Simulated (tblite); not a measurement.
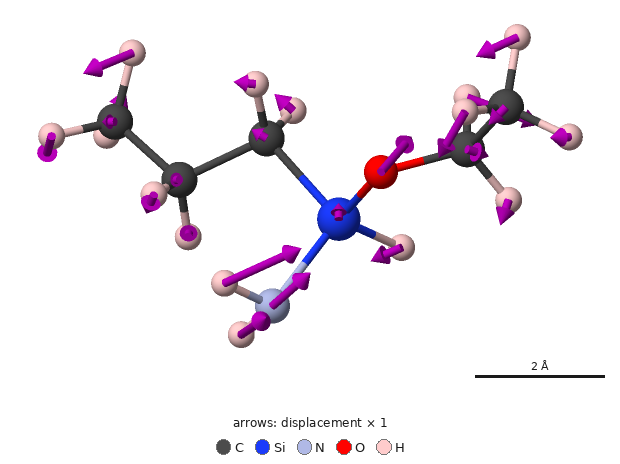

A relaxation of C5H15NOSi. The starting structure is drawn; purple arrows show the displacements, at their true length. The two geometries are superimposed by the best rigid fit.

Style: ball-and-stick. Shown at a tilt.

Method: GFN2-xTB geometry optimisation, gas phase (tblite). 

Describe the change and its energy.

The atom that moves furthest after the best rigid fit is an H atom (1.58 Å). Largest moves by element: H 1.58 Å, O 1.25 Å, N 0.98 Å, C 0.43 Å, Si 0.29 Å. Among the contacts that change: O–Si 1.700 → 1.621 Å, N–Si 1.794 → 1.733 Å, H–N 1.056 → 1.007 Å, C–H 1.134 → 1.096 Å. Among the angles between lasting bonds that change: Si–O–C 113.5° → 127.4°, C–Si–N 107.1° → 117.0°, N–Si–H 111.7° → 102.8°. Among other motions, groups turn about O–Si by about 80°, C–O by about 65°, C–C by about 55°. The energy falls by 111.3 kJ/mol in 166 geometry steps.

The GFN2-xTB geometry optimisation behind this (23 atoms in its input) needed 1.1 s (wall time) on one thread of Intel Xeon 6975P-C, with a peak memory of 0.18 GiB. The host was shared, so the time is rough.
